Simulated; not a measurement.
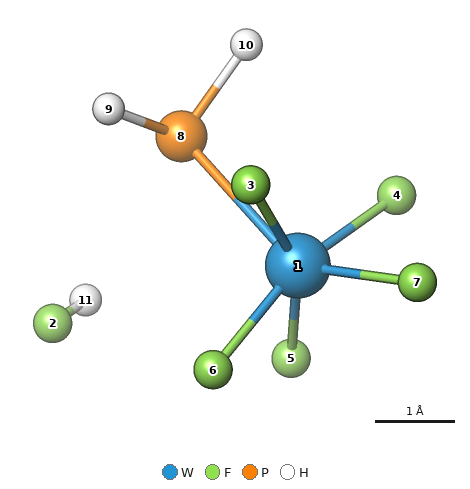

Figure 1. The structure as given in the input (ball-and-stick view, seen at a tilt; atoms are numbered from 1 in the order of the input). Sticks mark near contacts. Bond lengths as drawn: F–H 0.94 Å, F–W 1.86 to 1.88 Å, H–P 1.43 to 1.44 Å and P–W 2.55 Å.

**Molecular dynamics, with input and output: WPH$_{3}$F$_{6}$ (part 1 of 3)**

The run: molecular dynamics of WPH$_{3}$F$_{6}$. Method and program: RKS PBE/def2-SVP.

It belongs to a series of runs on one base structure; here: dynamics from the highest image of the converged band. Figures and captions count atoms from 1; the log counts them from 0 in places.

The program's output
```
Engine: dft, aarch64-unknown-linux-gnu
Functional definition: PBE
  parameter kappa = 0.804
  parameter beta = 0.06672455060314922
  exchange = pbe_x(kappa = kappa, mu = beta*pi^2/3)
  correlation = pbe_c(beta = beta)
1576 factors; their error is unknown
mean field evaluation 1: about -27423.0374 eV, gradient 8.7e1 eV
mean field evaluation 2: about -27053.4965 eV, gradient 3.4e2 eV
mean field evaluation 4: about -27436.3003 eV, gradient 1.3e1 eV
mean field evaluation 8: about -27436.7512 eV, gradient 1.1e0 eV
mean field evaluation 16: about -27436.6682 eV, gradient 1.5e-2 eV
mean field -27436.66822028 eV, -1008.2789598535 hartree, gradient 6.2e-5 eV, S^2 0.000000; 0 other end points of the search recorded, 0 dependent functions left out
the calculation of the forces begins
reference -27436.66828896 eV, -1008.2789623777 hartree; 43, 43 occupied and 106, 106 virtual orbitals, 1576 factors
md step     0: t =     0.00 fs  T =   300.0 K  F+E_penalty+E_count = -27436.66822028 eV  E_kin = 0.349002 eV  conserved = -27436.31921828 eV  (36 SCF iters)
these checks for a lower state are left out or cut short: starts, cluster_reference, orbital_swaps, neighbouring_geometries, increment
1576 factors; their error is unknown
mean field -27436.66410465 eV, -1008.2788086071 hartree, gradient 1.3e-5 eV, S^2 0.000000; 0 other end points of the search recorded, 0 dependent functions left out
the calculation of the forces begins
reference -27436.66417330 eV, -1008.2788111298 hartree; 43, 43 occupied and 106, 106 virtual orbitals, 1576 factors
md step     1: t =     0.50 fs  T =   296.5 K  F+E_penalty+E_count = -27436.66410465 eV  E_kin = 0.344976 eV  conserved = -27436.31912842 eV  (35 SCF iters)
[... from here on the SCF iterations and repeated set-up lines of each step are left out, up to the last step ...]
md step     2: t =     1.00 fs  T =   286.9 K  F+E_penalty+E_count = -27436.65270279 eV  E_kin = 0.333721 eV  conserved = -27436.31898212 eV  (35 SCF iters)
md step     3: t =     1.50 fs  T =   272.8 K  F+E_penalty+E_count = -27436.63616729 eV  E_kin = 0.317353 eV  conserved = -27436.31881473 eV  (36 SCF iters)
md step     4: t =     2.00 fs  T =   256.5 K  F+E_penalty+E_count = -27436.61704108 eV  E_kin = 0.298386 eV  conserved = -27436.31865541 eV  (36 SCF iters)
md step     5: t =     2.50 fs  T =   240.1 K  F+E_penalty+E_count = -27436.59780055 eV  E_kin = 0.279279 eV  conserved = -27436.31852166 eV  (36 SCF iters)
md step     6: t =     3.00 fs  T =   225.3 K  F+E_penalty+E_count = -27436.58055138 eV  E_kin = 0.262128 eV  conserved = -27436.31842327 eV  (36 SCF iters)
md step     7: t =     3.50 fs  T =   213.6 K  F+E_penalty+E_count = -27436.56686029 eV  E_kin = 0.248497 eV  conserved = -27436.31836290 eV  (36 SCF iters)
md step     8: t =     4.00 fs  T =   205.7 K  F+E_penalty+E_count = -27436.55769390 eV  E_kin = 0.239353 eV  conserved = -27436.31834137 eV  (35 SCF iters)
md step     9: t =     4.50 fs  T =   202.0 K  F+E_penalty+E_count = -27436.55340705 eV  E_kin = 0.235050 eV  conserved = -27436.31835711 eV  (35 SCF iters)
md step    10: t =     5.00 fs  T =   202.3 K  F+E_penalty+E_count = -27436.55375393 eV  E_kin = 0.235344 eV  conserved = -27436.31841027 eV  (34 SCF iters)
md step    11: t =     5.50 fs  T =   205.8 K  F+E_penalty+E_count = -27436.55789588 eV  E_kin = 0.239397 eV  conserved = -27436.31849907 eV  (36 SCF iters)
md step    12: t =     6.00 fs  T =   211.3 K  F+E_penalty+E_count = -27436.56443130 eV  E_kin = 0.245811 eV  conserved = -27436.31862006 eV  (36 SCF iters)
md step    13: t =     6.50 fs  T =   217.2 K  F+E_penalty+E_count = -27436.57147308 eV  E_kin = 0.252710 eV  conserved = -27436.31876260 eV  (36 SCF iters)
md step    14: t =     7.00 fs  T =   221.7 K  F+E_penalty+E_count = -27436.57682905 eV  E_kin = 0.257920 eV  conserved = -27436.31890860 eV  (36 SCF iters)
md step    15: t =     7.50 fs  T =   222.9 K  F+E_penalty+E_count = -27436.57831251 eV  E_kin = 0.259283 eV  conserved = -27436.31902949 eV  (36 SCF iters)
md step    16: t =     8.00 fs  T =   219.3 K  F+E_penalty+E_count = -27436.57419521 eV  E_kin = 0.255105 eV  conserved = -27436.31909007 eV  (36 SCF iters)
md step    17: t =     8.50 fs  T =   210.3 K  F+E_penalty+E_count = -27436.56374341 eV  E_kin = 0.244685 eV  conserved = -27436.31905800 eV  (35 SCF iters)
md step    18: t =     9.00 fs  T =   196.7 K  F+E_penalty+E_count = -27436.54769494 eV  E_kin = 0.228778 eV  conserved = -27436.31891735 eV  (36 SCF iters)
md step    19: t =     9.50 fs  T =   180.3 K  F+E_penalty+E_count = -27436.52846296 eV  E_kin = 0.209779 eV  conserved = -27436.31868416 eV  (35 SCF iters)
md step    20: t =    10.00 fs  T =   164.6 K  F+E_penalty+E_count = -27436.50984193 eV  E_kin = 0.191428 eV  conserved = -27436.31841390 eV  (36 SCF iters)
md step    21: t =    10.50 fs  T =   153.0 K  F+E_penalty+E_count = -27436.49612392 eV  E_kin = 0.177933 eV  conserved = -27436.31819069 eV  (36 SCF iters)
md step    22: t =    11.00 fs  T =   148.5 K  F+E_penalty+E_count = -27436.49080935 eV  E_kin = 0.172715 eV  conserved = -27436.31809457 eV  (35 SCF iters)
md step    23: t =    11.50 fs  T =   152.3 K  F+E_penalty+E_count = -27436.49539384 eV  E_kin = 0.177229 eV  conserved = -27436.31816448 eV  (36 SCF iters)
md step    24: t =    12.00 fs  T =   163.7 K  F+E_penalty+E_count = -27436.50878738 eV  E_kin = 0.190410 eV  conserved = -27436.31837730 eV  (35 SCF iters)
md step    25: t =    12.50 fs  T =   179.7 K  F+E_penalty+E_count = -27436.52766424 eV  E_kin = 0.209005 eV  conserved = -27436.31865957 eV  (36 SCF iters)
md step    26: t =    13.00 fs  T =   196.5 K  F+E_penalty+E_count = -27436.54757116 eV  E_kin = 0.228648 eV  conserved = -27436.31892326 eV  (35 SCF iters)
md step    27: t =    13.50 fs  T =   210.7 K  F+E_penalty+E_count = -27436.56426949 eV  E_kin = 0.245167 eV  conserved = -27436.31910246 eV  (35 SCF iters)
md step    28: t =    14.00 fs  T =   219.7 K  F+E_penalty+E_count = -27436.57476924 eV  E_kin = 0.255599 eV  conserved = -27436.31917040 eV  (36 SCF iters)
md step    29: t =    14.50 fs  T =   222.3 K  F+E_penalty+E_count = -27436.57778080 eV  E_kin = 0.258645 eV  conserved = -27436.31913619 eV  (35 SCF iters)
md step    30: t =    15.00 fs  T =   218.8 K  F+E_penalty+E_count = -27436.57361909 eV  E_kin = 0.254590 eV  conserved = -27436.31902937 eV  (36 SCF iters)
md step    31: t =    15.50 fs  T =   210.5 K  F+E_penalty+E_count = -27436.56377791 eV  E_kin = 0.244894 eV  conserved = -27436.31888438 eV  (35 SCF iters)
md step    32: t =    16.00 fs  T =   199.1 K  F+E_penalty+E_count = -27436.55040909 eV  E_kin = 0.231679 eV  conserved = -27436.31873028 eV  (35 SCF iters)
md step    33: t =    16.50 fs  T =   186.8 K  F+E_penalty+E_count = -27436.53586533 eV  E_kin = 0.217278 eV  conserved = -27436.31858777 eV  (36 SCF iters)
md step    34: t =    17.00 fs  T =   175.3 K  F+E_penalty+E_count = -27436.52236572 eV  E_kin = 0.203897 eV  conserved = -27436.31846867 eV  (36 SCF iters)
md step    35: t =    17.50 fs  T =   166.2 K  F+E_penalty+E_count = -27436.51178164 eV  E_kin = 0.193400 eV  conserved = -27436.31838138 eV  (36 SCF iters)
md step    36: t =    18.00 fs  T =   160.9 K  F+E_penalty+E_count = -27436.50549437 eV  E_kin = 0.187163 eV  conserved = -27436.31833096 eV  (37 SCF iters)
md step    37: t =    18.50 fs  T =   159.9 K  F+E_penalty+E_count = -27436.50429762 eV  E_kin = 0.185975 eV  conserved = -27436.31832238 eV  (35 SCF iters)
md step    38: t =    19.00 fs  T =   163.3 K  F+E_penalty+E_count = -27436.50832029 eV  E_kin = 0.189962 eV  conserved = -27436.31835855 eV  (36 SCF iters)
md step    39: t =    19.50 fs  T =   170.7 K  F+E_penalty+E_count = -27436.51698277 eV  E_kin = 0.198544 eV  conserved = -27436.31843876 eV  (36 SCF iters)
md step    40: t =    20.00 fs  T =   180.9 K  F+E_penalty+E_count = -27436.52900939 eV  E_kin = 0.210451 eV  conserved = -27436.31855836 eV  (36 SCF iters)
md step    41: t =    20.50 fs  T =   192.4 K  F+E_penalty+E_count = -27436.54251711 eV  E_kin = 0.223811 eV  conserved = -27436.31870629 eV  (36 SCF iters)
md step    42: t =    21.00 fs  T =   203.2 K  F+E_penalty+E_count = -27436.55520305 eV  E_kin = 0.236337 eV  conserved = -27436.31886583 eV  (35 SCF iters)
md step    43: t =    21.50 fs  T =   211.1 K  F+E_penalty+E_count = -27436.56463393 eV  E_kin = 0.245622 eV  conserved = -27436.31901192 eV  (35 SCF iters)
md step    44: t =    22.00 fs  T =   214.5 K  F+E_penalty+E_count = -27436.56864667 eV  E_kin = 0.249533 eV  conserved = -27436.31911385 eV  (35 SCF iters)
md step    45: t =    22.50 fs  T =   212.1 K  F+E_penalty+E_count = -27436.56583346 eV  E_kin = 0.246695 eV  conserved = -27436.31913808 eV  (35 SCF iters)
md step    46: t =    23.00 fs  T =   203.7 K  F+E_penalty+E_count = -27436.55604526 eV  E_kin = 0.236987 eV  conserved = -27436.31905852 eV  (35 SCF iters)
md step    47: t =    23.50 fs  T =   190.7 K  F+E_penalty+E_count = -27436.54076001 eV  E_kin = 0.221889 eV  conserved = -27436.31887104 eV  (35 SCF iters)
md step    48: t =    24.00 fs  T =   175.8 K  F+E_penalty+E_count = -27436.52309746 eV  E_kin = 0.204490 eV  conserved = -27436.31860736 eV  (34 SCF iters)
md step    49: t =    24.50 fs  T =   162.4 K  F+E_penalty+E_count = -27436.50728574 eV  E_kin = 0.188948 eV  conserved = -27436.31833777 eV  (36 SCF iters)
md step    50: t =    25.00 fs  T =   154.2 K  F+E_penalty+E_count = -27436.49756869 eV  E_kin = 0.179418 eV  conserved = -27436.31815022 eV  (36 SCF iters)
md step    51: t =    25.50 fs  T =   153.7 K  F+E_penalty+E_count = -27436.49686517 eV  E_kin = 0.178751 eV  conserved = -27436.31811371 eV  (36 SCF iters)
md step    52: t =    26.00 fs  T =   161.2 K  F+E_penalty+E_count = -27436.50573407 eV  E_kin = 0.187491 eV  conserved = -27436.31824333 eV  (36 SCF iters)
md step    53: t =    26.50 fs  T =   175.1 K  F+E_penalty+E_count = -27436.52215162 eV  E_kin = 0.203660 eV  conserved = -27436.31849210 eV  (35 SCF iters)
md step    54: t =    27.00 fs  T =   192.1 K  F+E_penalty+E_count = -27436.54221561 eV  E_kin = 0.223440 eV  conserved = -27436.31877562 eV  (36 SCF iters)
md step    55: t =    27.50 fs  T =   208.4 K  F+E_penalty+E_count = -27436.56141885 eV  E_kin = 0.242407 eV  conserved = -27436.31901154 eV  (36 SCF iters)
md step    56: t =    28.00 fs  T =   220.7 K  F+E_penalty+E_count = -27436.57591463 eV  E_kin = 0.256765 eV  conserved = -27436.31914962 eV  (36 SCF iters)
md step    57: t =    28.50 fs  T =   227.1 K  F+E_penalty+E_count = -27436.58332764 eV  E_kin = 0.264150 eV  conserved = -27436.31917785 eV  (36 SCF iters)
md step    58: t =    29.00 fs  T =   226.8 K  F+E_penalty+E_count = -27436.58298597 eV  E_kin = 0.263873 eV  conserved = -27436.31911338 eV  (35 SCF iters)
md step    59: t =    29.50 fs  T =   220.7 K  F+E_penalty+E_count = -27436.57569859 eV  E_kin = 0.256712 eV  conserved = -27436.31898702 eV  (36 SCF iters)
md step    60: t =    30.00 fs  T =   210.1 K  F+E_penalty+E_count = -27436.56329987 eV  E_kin = 0.244468 eV  conserved = -27436.31883168 eV  (36 SCF iters)
md step    61: t =    30.50 fs  T =   197.3 K  F+E_penalty+E_count = -27436.54814466 eV  E_kin = 0.229469 eV  conserved = -27436.31867528 eV  (36 SCF iters)
md step    62: t =    31.00 fs  T =   184.1 K  F+E_penalty+E_count = -27436.53266277 eV  E_kin = 0.214125 eV  conserved = -27436.31853782 eV  (37 SCF iters)
md step    63: t =    31.50 fs  T =   172.4 K  F+E_penalty+E_count = -27436.51901855 eV  E_kin = 0.200585 eV  conserved = -27436.31843332 eV  (36 SCF iters)
md step    64: t =    32.00 fs  T =   163.8 K  F+E_penalty+E_count = -27436.50887461 eV  E_kin = 0.190505 eV  conserved = -27436.31836916 eV  (36 SCF iters)
md step    65: t =    32.50 fs  T =   158.9 K  F+E_penalty+E_count = -27436.50325573 eV  E_kin = 0.184907 eV  conserved = -27436.31834904 eV  (36 SCF iters)
md step    66: t =    33.00 fs  T =   158.3 K  F+E_penalty+E_count = -27436.50248898 eV  E_kin = 0.184117 eV  conserved = -27436.31837212 eV  (35 SCF iters)
md step    67: t =    33.50 fs  T =   161.4 K  F+E_penalty+E_count = -27436.50620921 eV  E_kin = 0.187773 eV  conserved = -27436.31843590 eV  (35 SCF iters)
md step    68: t =    34.00 fs  T =   167.5 K  F+E_penalty+E_count = -27436.51340624 eV  E_kin = 0.194871 eV  conserved = -27436.31853525 eV  (36 SCF iters)
md step    69: t =    34.50 fs  T =   175.2 K  F+E_penalty+E_count = -27436.52250930 eV  E_kin = 0.203846 eV  conserved = -27436.31866291 eV  (36 SCF iters)
md step    70: t =    35.00 fs  T =   182.8 K  F+E_penalty+E_count = -27436.53151168 eV  E_kin = 0.212702 eV  conserved = -27436.31880956 eV  (35 SCF iters)
md step    71: t =    35.50 fs  T =   188.4 K  F+E_penalty+E_count = -27436.53815288 eV  E_kin = 0.219195 eV  conserved = -27436.31895778 eV  (35 SCF iters)
md step    72: t =    36.00 fs  T =   190.1 K  F+E_penalty+E_count = -27436.54020573 eV  E_kin = 0.221124 eV  conserved = -27436.31908166 eV  (36 SCF iters)
md step    73: t =    36.50 fs  T =   186.3 K  F+E_penalty+E_count = -27436.53588930 eV  E_kin = 0.216742 eV  conserved = -27436.31914778 eV  (37 SCF iters)
md step    74: t =    37.00 fs  T =   176.4 K  F+E_penalty+E_count = -27436.52438560 eV  E_kin = 0.205264 eV  conserved = -27436.31912191 eV  (35 SCF iters)
md step    75: t =    37.50 fs  T =   161.1 K  F+E_penalty+E_count = -27436.50634371 eV  E_kin = 0.187360 eV  conserved = -27436.31898367 eV  (36 SCF iters)
md step    76: t =    38.00 fs  T =   142.2 K  F+E_penalty+E_count = -27436.48415144 eV  E_kin = 0.165408 eV  conserved = -27436.31874388 eV  (36 SCF iters)
md step    77: t =    38.50 fs  T =   123.2 K  F+E_penalty+E_count = -27436.46172059 eV  E_kin = 0.143266 eV  conserved = -27436.31845476 eV  (36 SCF iters)
md step    78: t =    39.00 fs  T =   107.8 K  F+E_penalty+E_count = -27436.44365067 eV  E_kin = 0.125449 eV  conserved = -27436.31820149 eV  (35 SCF iters)
md step    79: t =    39.50 fs  T =    99.6 K  F+E_penalty+E_count = -27436.43392052 eV  E_kin = 0.115851 eV  conserved = -27436.31806997 eV  (36 SCF iters)
md step    80: t =    40.00 fs  T =   100.1 K  F+E_penalty+E_count = -27436.43458565 eV  E_kin = 0.116478 eV  conserved = -27436.31810718 eV  (37 SCF iters)
md step    81: t =    40.50 fs  T =   109.0 K  F+E_penalty+E_count = -27436.44507032 eV  E_kin = 0.126773 eV  conserved = -27436.31829725 eV  (37 SCF iters)
md step    82: t =    41.00 fs  T =   123.6 K  F+E_penalty+E_count = -27436.46240299 eV  E_kin = 0.143833 eV  conserved = -27436.31857037 eV  (37 SCF iters)
md step    83: t =    41.50 fs  T =   140.5 K  F+E_penalty+E_count = -27436.48226635 eV  E_kin = 0.163429 eV  conserved = -27436.31883770 eV  (39 SCF iters)
md step    84: t =    42.00 fs  T =   155.9 K  F+E_penalty+E_count = -27436.50035284 eV  E_kin = 0.181324 eV  conserved = -27436.31902848 eV  (37 SCF iters)
md step    85: t =    42.50 fs  T =   167.1 K  F+E_penalty+E_count = -27436.51347121 eV  E_kin = 0.194360 eV  conserved = -27436.31911075 eV  (37 SCF iters)
md step    86: t =    43.00 fs  T =   172.8 K  F+E_penalty+E_count = -27436.52008842 eV  E_kin = 0.201000 eV  conserved = -27436.31908879 eV  (37 SCF iters)
md step    87: t =    43.50 fs  T =   173.1 K  F+E_penalty+E_count = -27436.52030838 eV  E_kin = 0.201318 eV  conserved = -27436.31899049 eV  (37 SCF iters)
md step    88: t =    44.00 fs  T =   169.0 K  F+E_penalty+E_count = -27436.51547448 eV  E_kin = 0.196623 eV  conserved = -27436.31885164 eV  (37 SCF iters)
md step    89: t =    44.50 fs  T =   162.4 K  F+E_penalty+E_count = -27436.50762989 eV  E_kin = 0.188926 eV  conserved = -27436.31870437 eV  (37 SCF iters)
md step    90: t =    45.00 fs  T =   155.1 K  F+E_penalty+E_count = -27436.49901436 eV  E_kin = 0.180443 eV  conserved = -27436.31857181 eV  (36 SCF iters)
md step    91: t =    45.50 fs  T =   148.9 K  F+E_penalty+E_count = -27436.49168998 eV  E_kin = 0.173223 eV  conserved = -27436.31846660 eV  (37 SCF iters)
md step    92: t =    46.00 fs  T =   145.2 K  F+E_penalty+E_count = -27436.48731624 eV  E_kin = 0.168921 eV  conserved = -27436.31839496 eV  (36 SCF iters)
md step    93: t =    46.50 fs  T =   145.0 K  F+E_penalty+E_count = -27436.48703612 eV  E_kin = 0.168678 eV  conserved = -27436.31835858 eV  (36 SCF iters)
md step    94: t =    47.00 fs  T =   148.8 K  F+E_penalty+E_count = -27436.49142901 eV  E_kin = 0.173069 eV  conserved = -27436.31835979 eV  (36 SCF iters)
md step    95: t =    47.50 fs  T =   156.5 K  F+E_penalty+E_count = -27436.50047862 eV  E_kin = 0.182078 eV  conserved = -27436.31840018 eV  (36 SCF iters)
```

Timing: the PBE/def2-SVP dynamics run behind this (11 atoms in its input) needed 6.6 min of wall time on 4 threads of Arm Neoverse V2, with a peak memory of 0.23 GiB. Command: `dft run input.yaml --threads 4 --pin off --max-ram 5120MiB --backend cpu --events-out ev --progress --plain --runs-dir out`. The host was shared with other jobs. The program was a development build.
